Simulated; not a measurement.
CH4GeOS

```
atom    x (Å)    y (Å)    z (Å)
   O  -0.7623   0.1748  -1.4377
   C  -0.5080   0.5573  -0.1311
   S  -1.5529  -0.3257   1.0104
  Ge   0.7954  -0.6504   0.6676
   H  -0.0867   0.6128  -2.0164
   H  -0.3707   1.6575   0.0850
   H   1.5758  -0.1129   1.8665
   H   1.0015  -1.9705  -0.1002
```

Not at a stationary point (largest force 1.7 eV/Å).

These are results of SCF r2SCAN, Gaussian basis, not measurements.

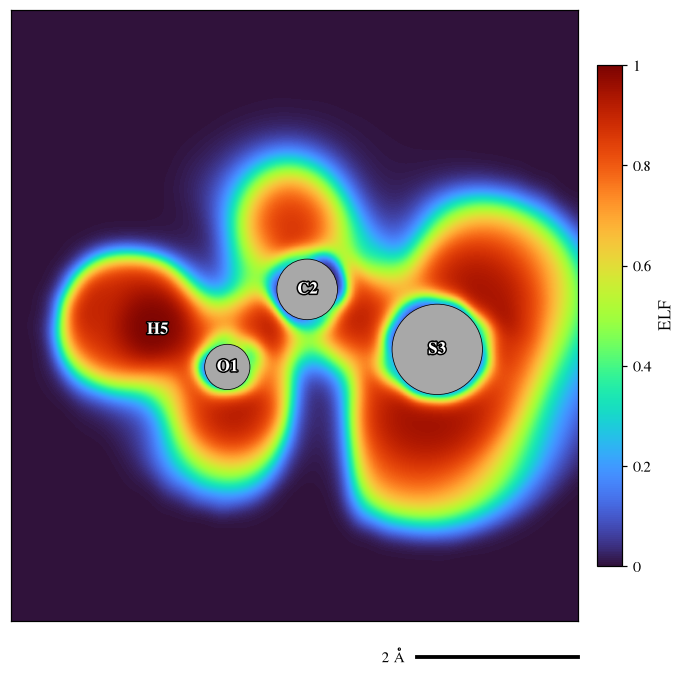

Figure 1. Electron localisation function on the plane of atoms O1, C2 and S3. Grey discs cover the atomic cores.

Read the bonding off the picture.

Answer.
- Atoms in the plane: O, C, S and H.
- C–O (1.38 Å): the ELF peaks at about 0.90 between the atoms, as expected for a shared but strongly polarised pair.
- C–S (1.78 Å): the ELF peaks at about 0.90 between the atoms, as expected for localised, covalent bonding.
- O–H (0.99 Å): the ELF climbs to about 1 towards the hydrogen, as it does in any bond to H (a covalent bond by its length).
- The ELF also peaks beside S3 and O1, away from the bonds: lone-pair regions.

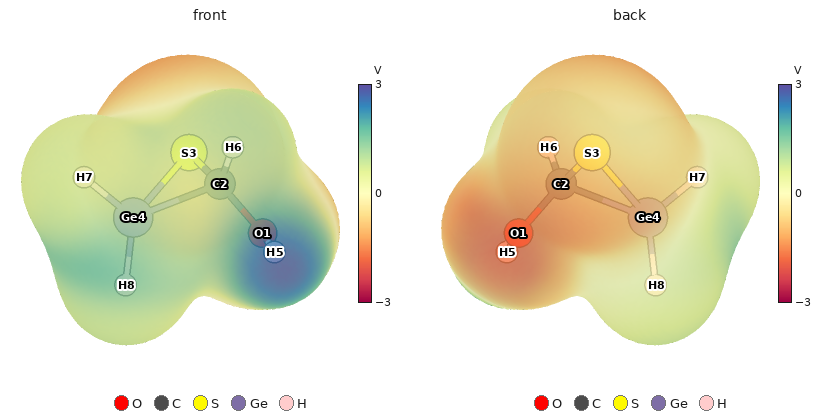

Figure 2. The molecular electrostatic potential painted on the density surface at 0.002 e/bohr³, seen from the front and from behind; red is negative and blue positive.

Which sites attract a positive test charge, and which a negative one?

Answer. A positive charge is drawn to the negative regions and a negative charge to the positive ones. The most negative region (about −1.7 V) lies over O1, the most positive (about +2.6 V) over H5. O1 is a likely acceptor of a hydrogen bond.

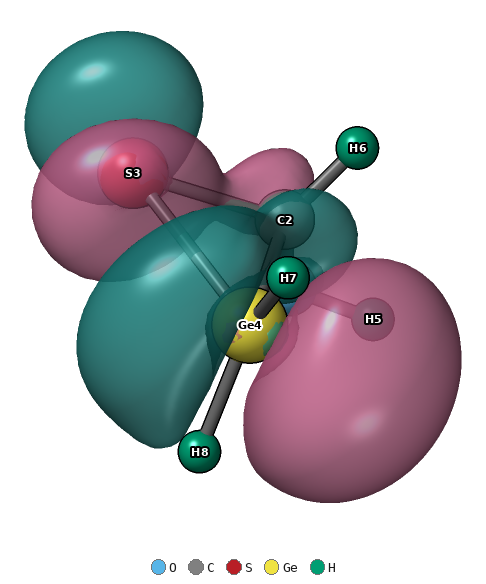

Figure 3. The LUMO at ±0.1 Å⁻³ᐟ² (teal and pink are the two phases), seen at an oblique angle.

Where does this orbital lie, and at what energy?

Answer. It lies mainly on Ge4 (about 55 %), S3 (about 30 %) and C2 (about 5 %). Its energy is −1.81 eV.

Time and hardware: the run behind this (8 atoms in its input) took 2.7 s of wall time on one thread of AMD EPYC 9R45 (Zen 5). The host was shared with other jobs. The program was a development build.
